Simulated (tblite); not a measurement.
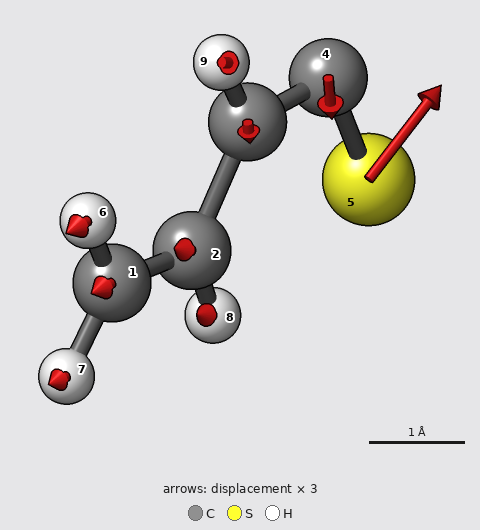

This is a relaxation of C$_{4}$H$_{4}$S (charge −1, multiplicity 2). The starting structure is drawn; red arrows show the displacements, magnified 3 times. The two geometries are superimposed by the best rigid fit.

The picture is a ball-and-stick view, seen from a free direction.

Computed with GFN2-xTB geometry optimisation, gas phase (tblite). 

**Which element moves most?**

Sulfur: up to 0.44 Å, against 0.20 Å for carbon.

**What happened in the run?**

Over 31 geometry steps the energy falls by 0.633 eV. The S atom moves most after the best rigid fit: 0.44 Å. Largest moves by element: S 0.44 Å, C 0.20 Å, H 0.13 Å. Near-neighbour distances that change, for instance: C–S 1.799 → 1.641 Å, C–C 1.478 → 1.431 Å, C–C 1.310 → 1.341 Å, C–H 1.093 → 1.081 Å. Among the angles between lasting bonds that change: C–C–S 117.3° → 138.8°, C–C–C 116.8° → 125.8°, C–C–H 122.3° → 115.2°.

Timing: the GFN2-xTB geometry optimisation behind this (9 atoms in its input) took 0.32 s (wall time) on one thread of Intel Xeon at 2.5 GHz, with a peak memory of 0.18 GiB. The host was shared, so the time is rough.
